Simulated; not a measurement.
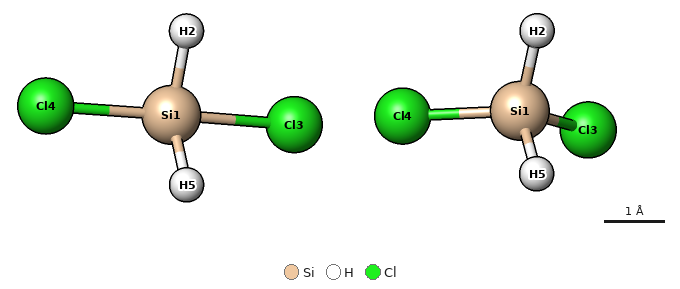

Two geometries of SiH₂Cl₂, drawn at one scale. One is the start of a relaxation, the other its converged end. Style: ball-and-stick. Shown at a tilt.

The calculation used RKS PBE0-D4/def2-TZVP. (force threshold 0.005 eV/Å; at most 200 steps)

> Which of the two is the end point?

The right one is the relaxed one. It is one of the separated reactants of a reaction. The largest moves after the best rigid fit, 0.89 Å, are those of Cl3 and Cl4. Largest moves by element: Cl 0.89 Å, H 0.54 Å, Si 0.34 Å. Near-neighbour distances that change, for instance: Si1–Cl3 2.272 → 2.040 Å, Si1–Cl4 2.214 → 2.040 Å, Si1–H2 1.471 → 1.475 Å. Among the angles between lasting bonds that change: Cl3–Si1–Cl4 172.7° → 110.1°, H2–Si1–Cl3 89.8° → 108.5°, Cl3–Si1–H5 90.6° → 108.5°. The energy falls by 52.0 kcal/mol in 8 geometry steps. Largest force component: 2 eV/Å at the start, 0.0021 eV/Å at the end. The run took 14 s on 8 threads of Intel Xeon @ 2.50GHz, on a shared host.
